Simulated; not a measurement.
The input:

```
crystal:
  lattice:
    - [4.933607, 0.0, 0.0]
    - [0.0, 4.933607, 0.0]
    - [0.0, 0.0, 4.933607]
  atoms:
    - { symbol: Ag, position: [0.5, 0.5, 0.5] }
    - { symbol: Si, position: [0.293, 0.0, 0.0] }
    - { symbol: Si, position: [0.0, 0.293, 0.0] }
    - { symbol: Si, position: [0.707, 0.0, 0.0] }
    - { symbol: Si, position: [0.0, 0.707, 0.0] }
    - { symbol: Si, position: [0.0, 0.0, 0.293] }
    - { symbol: Si, position: [0.0, 0.0, 0.707] }
  symmetry: { tolerance: 0.0003 }
kpoints:
  mp_grid: { grid: [7, 7, 7], shift: [0, 0, 0] }
  band_path:
    path:
      - [0.0, 0.0, 0.0]
      - [0.0, 0.5, 0.0]
      - [0.5, 0.5, 0.0]
      - [0.0, 0.0, 0.0]
      - [0.5, 0.5, 0.5]
      - [0.0, 0.5, 0.0]
      - [0.5, 0.5, 0.5]
      - [0.5, 0.5, 0.0]
    npoints: 8
magnetization:
  spin_polarized: false
scf:
  occupations: { method: fermi_dirac }
  lower_state_search: "off"
  max_iter: 200
hamiltonian:
  pseudopotentials: { kind: paw }
  xc: pbe
basis:
  ecutwfc: 420
  fft_grid_basis: typed
output:
  forces: true
  stress: true
  eigenvalues: true
  bader: true
  populations: true
  elf: true
  write_potential: true
  volumetric_format: npy
  dos:
    e_range: [-12, 8]
    de: 0.05
    projected: { site_lists: { Ag: [Ag], Si: [Si] } }
checkpoint:
  read: saved_state
```

What does the calculation give for the electronic structure? The path is Γ–X–M–Γ–R–X–R–M.

A metal: 3 bands cross the Fermi level along this path. Bands cross the Fermi level on every line of the path. At R the nearest levels lie 1.40 eV below and 1.16 eV above the Fermi level.

The structure was built from a prototype or by substitution, so it need not be a known phase. The atoms aren't at rest in this cell (largest force 8.2 eV/Å), so the relaxed material can differ. The cell is at 61 GPa in this functional.

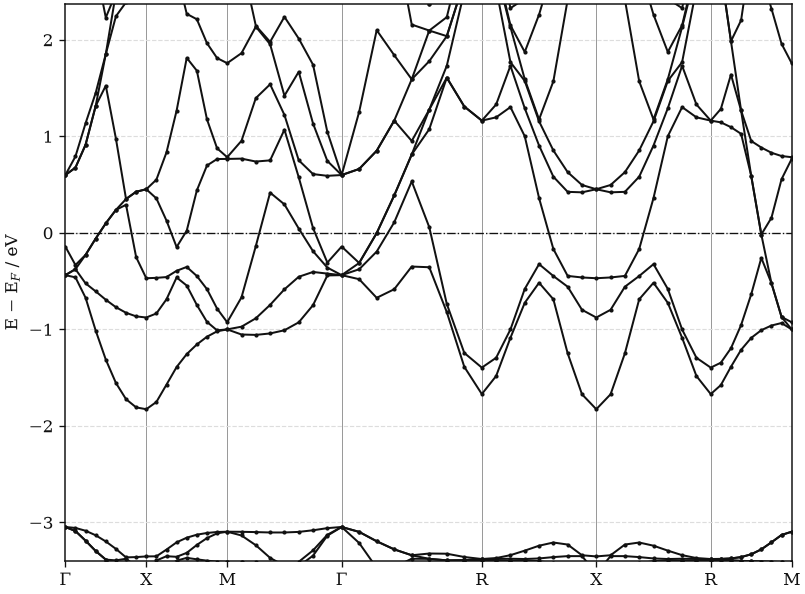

Band structure. Energies are counted from the Fermi level. The path runs straight from each named point to the next.

Time and hardware: the run behind this (7 atoms in its input) took 2.4 min (wall time) on one thread (processor not recorded). The program was a development build.
